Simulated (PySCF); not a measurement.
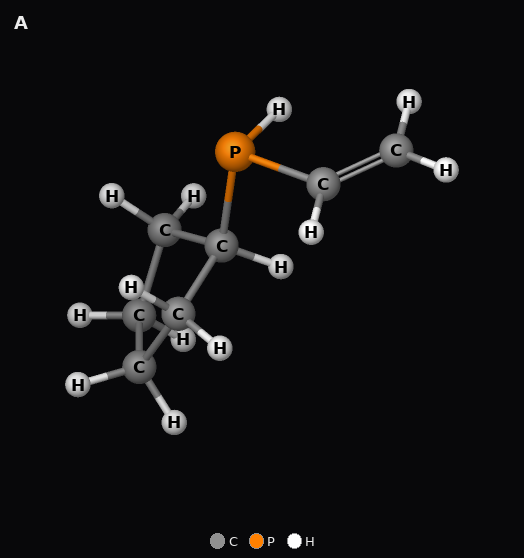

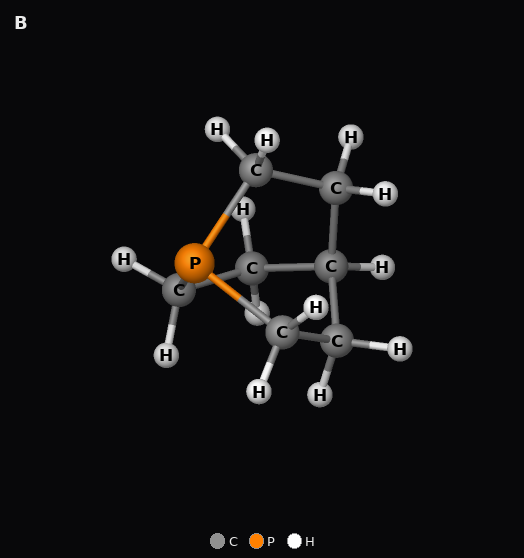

2 stationary structures of one formula. Geometries: GFN2-xTB. Electronic energies: PBE0/pcSseg-1 (PySCF 2.14.0), without zero-point energy. No frequency run is at hand to confirm each as a minimum. Each is one conformer, not always the lowest.

> How are they related?

They are constitutional isomers of C7H13P: A `C=CPC1CCCC1`, B `C1CP2CCC1CC2`.

> Which structure is the most stable?

B is lowest; A lies 28.5 kcal/mol above it.

The geometry is semi-empirical. Around P such bond lengths and angles can be off by a tenth of an ångström or more and by several degrees, and values that hang on the shape move with them.

Of two timed runs behind this (PBE0/pcSseg-1 NMR shielding; inputs of 21 atoms), the shorter took 53 s of wall time and the longer 1.7 min, on one thread (processor not recorded).
